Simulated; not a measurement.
# Geometry relaxation, with input and output: GaHCl2O (charge +1)

- system: GaHCl2O, charge +1, multiplicity 2
- method: PBE0/def2-SVP, UKS

The geometry comes from this level: PBE0-D4/def2-TZVP. Figures and captions count atoms from 1; the log counts them from 0 in places.

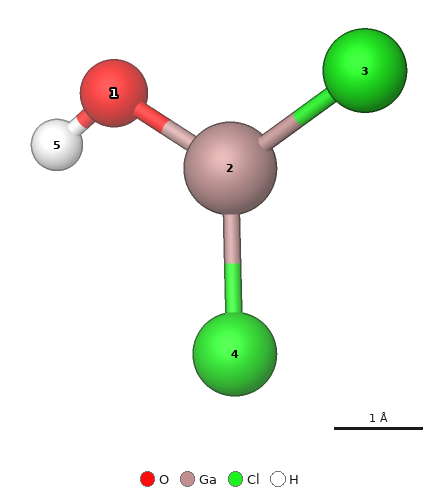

Fig. 1: The structure as given in the input (ball-and-stick view, seen at a tilt; atoms are numbered from 1 in the order of the input). Sticks mark near contacts.

Results in brief

| quantity | value |
| --- | --- |
| outcome | converged |
| total energy | −2919.590613 hartree |
| basis functions | 87 |
| largest force | 0.003 eV/Å |
| ⟨S²⟩ | 0.756 |
| SCF solution under orbital rotations | stable |
| hardware | 1 thread of Arm Neoverse N1, 24 GiB of memory available, shared host |
| wall time | 3.7 min |
| peak memory | 0.31 GiB |

The input
```yaml
crystal:
  periodic: [false, false, false]
  atoms:
    - symbol: O
      position_ang: [0.254500, 1.354600, 0.245900]
    - symbol: Ga
      position_ang: [0.118500, -0.394500, 0.056800]
    - symbol: Cl
      position_ang: [1.500000, -1.634900, 1.057700]
    - symbol: Cl
      position_ang: [-1.407900, -1.236300, -1.155800]
    - symbol: H
      position_ang: [-0.415200, 1.837400, -0.246000]
basis:
  gaussian:
    orbitals: def2-SVP
total_charge: 1
magnetization:
  spin_polarized: true
  initial_magnetization: 1
hamiltonian:
  xc: pbe0
relax: {}
```

Launch command:
```bash
dft run run.yaml --threads 1 --pin off --max-ram 3480MiB --events-out events.jsonl --progress --plain --runs-dir runs
```

What the program printed
```
The last accepted step is kept in runs//last_step.txt (removed where the run ends without a failure and the disk answers)
Functional definition: PBE0
  name "PBE0"
  parameter a = 0.25
  parameter kappa = 0.804
  parameter beta = 0.06672455060314922
  exchange = (1 - a)*pbe_x(kappa = kappa, mu = beta*pi^2/3) + a*exact_x
  correlation = pbe_c(beta = beta)
863 factors; integrals over basis functions are off by at most 2.7e-4 eV
mean field evaluation 1: about -79435.2184 eV, gradient 5.3e1 eV
mean field evaluation 2: about -79325.8662 eV, gradient 1.3e2 eV
mean field evaluation 4: about -79439.2344 eV, gradient 3.3e1 eV
mean field evaluation 8: about -79445.4559 eV, gradient 1.2e0 eV
mean field evaluation 16: about -79445.4626 eV, gradient 4.4e0 eV
mean field evaluation 32: about -79445.5674 eV, gradient 9.0e-6 eV
mean field -79445.56739580 eV, -2919.5707516559 hartree, gradient 9.0e-6 eV, S^2 0.759264; 6 other end points of the search recorded, 0 dependent functions left out
the calculation of the forces begins
reference -79445.56742138 eV, -2919.5707525960 hartree; 37, 36 occupied and 50, 51 virtual orbitals, 863 factors
relax step   1: F+E_penalty+E_count = -79445.56739580 eV  Δ(F+E_penalty+E_count) = +0.000e0 eV  max|allowed force component| = 7.439e-1 eV/Å  Δτ_max = 0.0000 Å  (184 SCF iters, accepted)
these checks for a lower state are left out or cut short: starts, cluster_reference, orbital_swaps, neighbouring_geometries, increment
863 factors; integrals over basis functions are off by at most 2.7e-4 eV
mean field evaluation 64: about -79445.5597 eV, gradient 1.0e-5 eV
mean field -79445.55969888 eV, -2919.5704687992 hartree, gradient 1.0e-5 eV, S^2 0.759159; 0 other end points of the search recorded, 0 dependent functions left out
[... from here on the field's lines of each further geometry are left out, up to the last ...]
relax step   2: F+E_penalty+E_count = -79445.55969888 eV  Δ(F+E_penalty+E_count) = +7.697e-3 eV  max|allowed force component| = 2.003e0 eV/Å  Δτ_max = 0.1952 Å  (61 SCF iters, rejected (line search))
relax step   3: F+E_penalty+E_count = -79445.62998831 eV  Δ(F+E_penalty+E_count) = -6.259e-2 eV  max|allowed force component| = 5.122e-1 eV/Å  Δτ_max = 0.0939 Å  (63 SCF iters, accepted)
relax step   4: F+E_penalty+E_count = -79445.66727493 eV  Δ(F+E_penalty+E_count) = -3.729e-2 eV  max|allowed force component| = 6.445e-1 eV/Å  Δτ_max = 0.1000 Å  (62 SCF iters, accepted)
relax step   5: F+E_penalty+E_count = -79445.68715990 eV  Δ(F+E_penalty+E_count) = -1.988e-2 eV  max|allowed force component| = 1.911e0 eV/Å  Δτ_max = 0.1462 Å  (62 SCF iters, accepted)
relax step   6: F+E_penalty+E_count = -79445.91583030 eV  Δ(F+E_penalty+E_count) = -2.287e-1 eV  max|allowed force component| = 1.232e0 eV/Å  Δτ_max = 0.1746 Å  (59 SCF iters, accepted)
relax step   7: F+E_penalty+E_count = -79445.98969726 eV  Δ(F+E_penalty+E_count) = -7.387e-2 eV  max|allowed force component| = 7.362e-1 eV/Å  Δτ_max = 0.1953 Å  (47 SCF iters, accepted)
relax step   8: F+E_penalty+E_count = -79446.03990241 eV  Δ(F+E_penalty+E_count) = -5.021e-2 eV  max|allowed force component| = 2.662e-1 eV/Å  Δτ_max = 0.1472 Å  (46 SCF iters, accepted)
relax step   9: F+E_penalty+E_count = -79446.06942535 eV  Δ(F+E_penalty+E_count) = -2.952e-2 eV  max|allowed force component| = 4.874e-1 eV/Å  Δτ_max = 0.1025 Å  (41 SCF iters, accepted)
relax step  10: F+E_penalty+E_count = -79446.07147852 eV  Δ(F+E_penalty+E_count) = -2.053e-3 eV  max|allowed force component| = 3.491e-1 eV/Å  Δτ_max = 0.1829 Å  (43 SCF iters, accepted)
relax step  11: F+E_penalty+E_count = -79446.10384840 eV  Δ(F+E_penalty+E_count) = -3.237e-2 eV  max|allowed force component| = 2.038e-1 eV/Å  Δτ_max = 0.0700 Å  (39 SCF iters, accepted)
relax step  12: F+E_penalty+E_count = -79446.10764024 eV  Δ(F+E_penalty+E_count) = -3.792e-3 eV  max|allowed force component| = 4.699e-2 eV/Å  Δτ_max = 0.0306 Å  (38 SCF iters, accepted)
relax step  13: F+E_penalty+E_count = -79446.10781796 eV  Δ(F+E_penalty+E_count) = -1.777e-4 eV  max|allowed force component| = 1.569e-2 eV/Å  Δτ_max = 0.0084 Å  (37 SCF iters, accepted)
the calculation of the forces begins
reference -79446.10785442 eV, -2919.5906131438 hartree; 37, 36 occupied and 50, 51 virtual orbitals, 865 factors
relax step  14: F+E_penalty+E_count = -79446.10782954 eV  Δ(F+E_penalty+E_count) = -1.159e-5 eV  max|allowed force component| = 2.117e-3 eV/Å  Δτ_max = 0.0019 Å  (27 SCF iters, accepted)
865 factors; integrals over basis functions are off by at most 3.6e-4 eV
mean field evaluation 192: about -79446.1078 eV, gradient 2.1e-4 eV
```

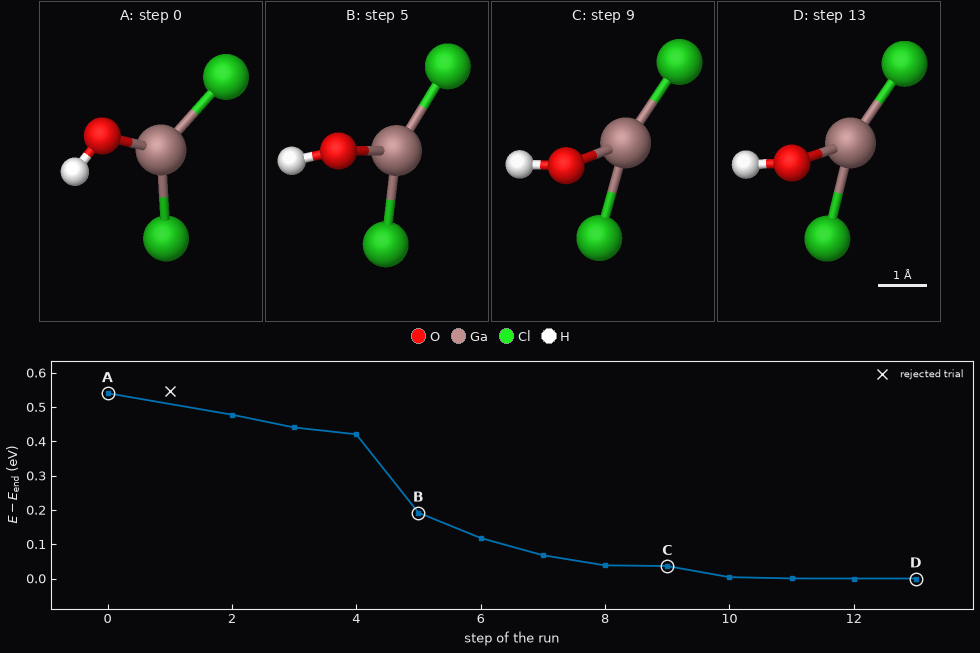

Fig. 2: Frames of the relaxation (ball-and-stick view, seen at a tilt) above the curves, on which the letters mark them (the first geometry is step 0 here and step 1 in the log).

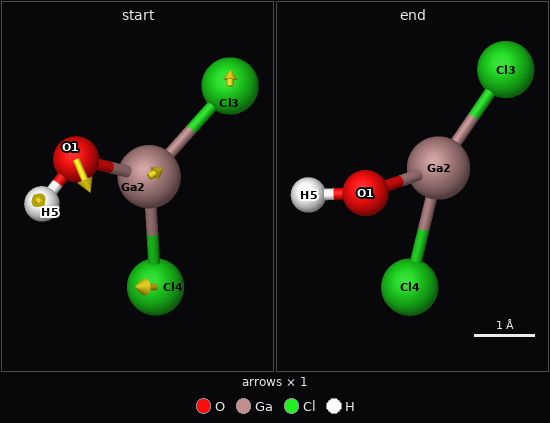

Fig. 3: Before (left) and after (right) the relaxation, at one scale (ball-and-stick view, seen at a tilt). The yellow arrows give the displacements, at true length. Over 13 geometry steps the energy falls by 0.540 eV. The largest force component goes from 0.74 to 0.0021 eV/Å. The line search rejected the trial step at point 1 (counted from 0) and went back. O1 moves most after the best rigid fit: 0.62 Å. Largest moves by element: O 0.62 Å, Cl 0.51 Å, H 0.34 Å, Ga 0.30 Å. Among the contacts that change: O1–Ga2 1.765 → 1.876 Å, Ga2–Cl3 2.109 → 2.056 Å, Ga2–Cl4 2.123 → 2.144 Å, O1–H5 0.961 → 0.981 Å. Among the angles that change: O1–Ga2–Cl4 120.6° → 79.3°, Cl3–Ga2–Cl4 120.6° → 147.7°, O1–Ga2–Cl3 118.8° → 132.9°. (Atoms are counted from 1 in the order of the input.)

```
mean field -79446.10782954 eV, -2919.5906122297 hartree, gradient 6.6e-5 eV, S^2 0.756375; 3 other end points of the search recorded, 0 dependent functions left out
the calculation of the forces begins
reference -79446.10785442 eV, -2919.5906131438 hartree; 37, 36 occupied and 50, 51 virtual orbitals, 865 factors
Total energy: -79446.10785442 eV, -2919.5906131438 hartree
Atom 0 at    -0.336972     1.145277     0.248760 Å, force     0.000094    -0.000147    -0.000093 eV/Å
Atom 1 at     0.254195    -0.634231     0.179400 Å, force    -0.001882     0.000915    -0.002117 eV/Å
Atom 2 at     1.789670    -1.636176     1.109314 Å, force     0.000891    -0.000539     0.000928 eV/Å
Atom 3 at    -1.464145    -0.734927    -1.099306 Å, force     0.001106     0.000560     0.001077 eV/Å
Atom 4 at    -0.192848     1.786357    -0.479568 Å, force    -0.000208    -0.000789     0.000205 eV/Å
Dipole moment:    -0.017507     0.492142    -0.289196 e Å
```

Trajectory as extended XYZ (Å, eV, eV/Å), 14 frames, from step=1 to step=14
```
5
Properties=species:S:1:pos:R:3:forces:R:3 step=1 energy=-79445.56740
O     0.2545    1.3546    0.2459    0.2060   0.1357   0.4550
Ga    0.1185   -0.3945    0.0568    0.0115  -0.3756  -0.0959
Cl    1.5000   -1.6349    1.0577    0.2677  -0.3066   0.1478
Cl   -1.4079   -1.2363   -1.1558   -0.1802  -0.1974  -0.0819
H    -0.4152    1.8374   -0.2460   -0.3051   0.7439  -0.4250
5
Properties=species:S:1:pos:R:3:forces:R:3 step=2 energy=-79445.55970 accepted=F
O     0.1325    1.3644    0.3980   -1.2096   1.3371  -2.0028
Ga    0.1262   -0.3929    0.0389   -0.0562  -0.5844   0.1464
Cl    1.5266   -1.6636    1.0208    0.0294   0.0570  -0.0605
Cl   -1.4249   -1.2851   -1.1293    0.1051   0.0904   0.0504
H    -0.3105    1.9034   -0.3698    1.1313  -0.9001   1.8665
5
Properties=species:S:1:pos:R:3:forces:R:3 step=3 energy=-79445.62999
O     0.1947    1.3668    0.3173   -0.5122   0.3332  -0.3584
Ga    0.1219   -0.4030    0.0479    0.0224  -0.3656   0.0428
Cl    1.5191   -1.6584    1.0443    0.0521  -0.0036  -0.0205
Cl   -1.4187   -1.2661   -1.1459    0.0090  -0.0006   0.0276
H    -0.3672    1.8870   -0.3050    0.4288   0.0366   0.3085
5
Properties=species:S:1:pos:R:3:forces:R:3 step=4 energy=-79445.66727
O     0.1072    1.3511    0.3629   -0.4900   0.5571  -0.6299
Ga    0.1200   -0.4271    0.0530    0.1382  -0.6445   0.1454
Cl    1.5538   -1.6540    1.0359   -0.0796   0.1902  -0.1062
Cl   -1.4346   -1.2550   -1.1409    0.0073   0.0845   0.0180
H    -0.2965    1.9114   -0.3523    0.4241  -0.1873   0.5727
5
Properties=species:S:1:pos:R:3:forces:R:3 step=5 energy=-79445.68716
O    -0.0246    1.3167    0.4162   -0.4932   1.5290  -1.9113
Ga    0.0900   -0.4946    0.0787    0.3480  -1.1425   0.1664
Cl    1.6304   -1.6072    1.0285   -0.3604   0.4430  -0.2332
Cl   -1.4782   -1.2226   -1.1570    0.1227   0.2844   0.1502
H    -0.1676    1.9339   -0.4077    0.3829  -1.1139   1.8279
5
Properties=species:S:1:pos:R:3:forces:R:3 step=6 energy=-79445.91583
O    -0.1086    1.2573    0.3788   -0.2546   0.7575  -1.2324
Ga    0.1149   -0.6449    0.0728    0.2181  -0.6640   0.1125
Cl    1.7207   -1.5252    1.0897   -0.4182   0.3004  -0.2845
Cl   -1.5494   -1.0641   -1.1748    0.3660   0.3180   0.3378
H    -0.1277    1.9033   -0.4079    0.0888  -0.7119   1.0667
5
Properties=species:S:1:pos:R:3:forces:R:3 step=7 energy=-79445.98970
O    -0.1977    1.1982    0.3137   -0.0297  -0.5446  -0.2503
Ga    0.1650   -0.7836    0.0782   -0.6385   0.5737  -0.2886
Cl    1.7900   -1.4805    1.1429   -0.1003  -0.0291  -0.0991
Cl   -1.5787   -0.8714   -1.1630    0.7362   0.0815   0.5420
H    -0.1286    1.8636   -0.4132    0.0324  -0.0815   0.0960
5
Properties=species:S:1:pos:R:3:forces:R:3 step=8 energy=-79446.03990
O    -0.2746    1.1478    0.2934   -0.0483   0.1825  -0.2662
Ga    0.1135   -0.7253    0.1004   -0.0649  -0.0239  -0.0860
Cl    1.7795   -1.4170    1.0892    0.0428  -0.1354   0.0313
Cl   -1.5747   -0.9130   -1.1622    0.1988   0.1216   0.1769
H     0.0062    1.8338   -0.3622   -0.1284  -0.1448   0.1440
5
Properties=species:S:1:pos:R:3:forces:R:3 step=9 energy=-79446.06942
O    -0.2964    1.1479    0.2773    0.1068   0.1958  -0.4874
Ga    0.1667   -0.7226    0.1173    0.0912   0.1783   0.1002
Cl    1.7980   -1.5029    1.1142   -0.1298  -0.0177  -0.0857
Cl   -1.5373   -0.8275   -1.1345    0.0961   0.0670   0.0781
H    -0.0811    1.8314   -0.4157   -0.1644  -0.4234   0.3948
5
Properties=species:S:1:pos:R:3:forces:R:3 step=10 energy=-79446.07148
O    -0.3827    1.1234    0.2161    0.3491   0.0759   0.0531
Ga    0.2623   -0.6770    0.1676    0.2859   0.2254   0.3009
Cl    1.8243   -1.6439    1.1367   -0.3465   0.2053  -0.2307
Cl   -1.4640   -0.6693   -1.0793   -0.2424  -0.2724  -0.2764
H    -0.1900    1.7931   -0.4826   -0.0461  -0.2343   0.1531
5
Properties=species:S:1:pos:R:3:forces:R:3 step=11 energy=-79446.10385
O    -0.3273    1.1414    0.2550    0.0700   0.0842  -0.1985
Ga    0.2380   -0.6668    0.1651    0.0833   0.1316   0.0815
Cl    1.7991   -1.6113    1.1186   -0.0550   0.0058  -0.0355
Cl   -1.4739   -0.7255   -1.1029   -0.0656  -0.0362  -0.0513
H    -0.1861    1.7885   -0.4772   -0.0327  -0.1854   0.2038
5
Properties=species:S:1:pos:R:3:forces:R:3 step=12 energy=-79446.10764
O    -0.3354    1.1460    0.2494    0.0135  -0.0403  -0.0013
Ga    0.2506   -0.6412    0.1763    0.0018   0.0470   0.0102
Cl    1.7915   -1.6314    1.1109   -0.0078   0.0017  -0.0044
Cl   -1.4664   -0.7354   -1.0999   -0.0073  -0.0016  -0.0056
H    -0.1903    1.7883   -0.4780   -0.0003  -0.0067   0.0011
5
Properties=species:S:1:pos:R:3:forces:R:3 step=13 energy=-79446.10782
O    -0.3360    1.1444    0.2492   -0.0033   0.0157  -0.0044
Ga    0.2546   -0.6343    0.1786    0.0100  -0.0115   0.0059
Cl    1.7896   -1.6358    1.1101   -0.0017  -0.0001  -0.0020
Cl   -1.4641   -0.7331   -1.0992   -0.0049  -0.0030  -0.0040
H    -0.1942    1.7851   -0.4800    0.0000  -0.0011   0.0045
5
Properties=species:S:1:pos:R:3:forces:R:3 step=14 energy=-79446.10783
O    -0.3370    1.1453    0.2488    0.0001  -0.0001  -0.0001
Ga    0.2542   -0.6342    0.1794   -0.0019   0.0009  -0.0021
Cl    1.7897   -1.6362    1.1093    0.0009  -0.0005   0.0009
Cl   -1.4641   -0.7349   -1.0993    0.0011   0.0006   0.0011
H    -0.1928    1.7864   -0.4796   -0.0002  -0.0008   0.0002
```

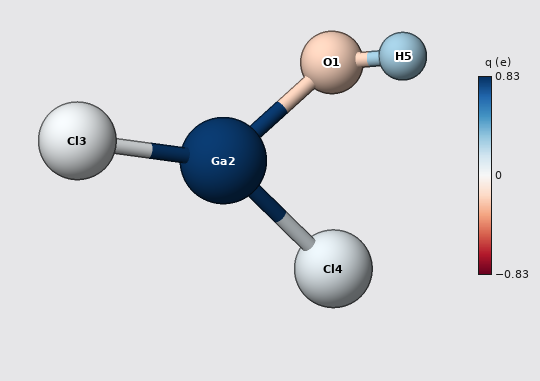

Fig. 4: Mulliken charges, as the colour of each atom (ball-and-stick view, seen at a tilt; atoms are numbered from 1 in the order of the input). By element: O −0.18, Ga +0.79, Cl +0.03 to +0.07 and H +0.28 e.
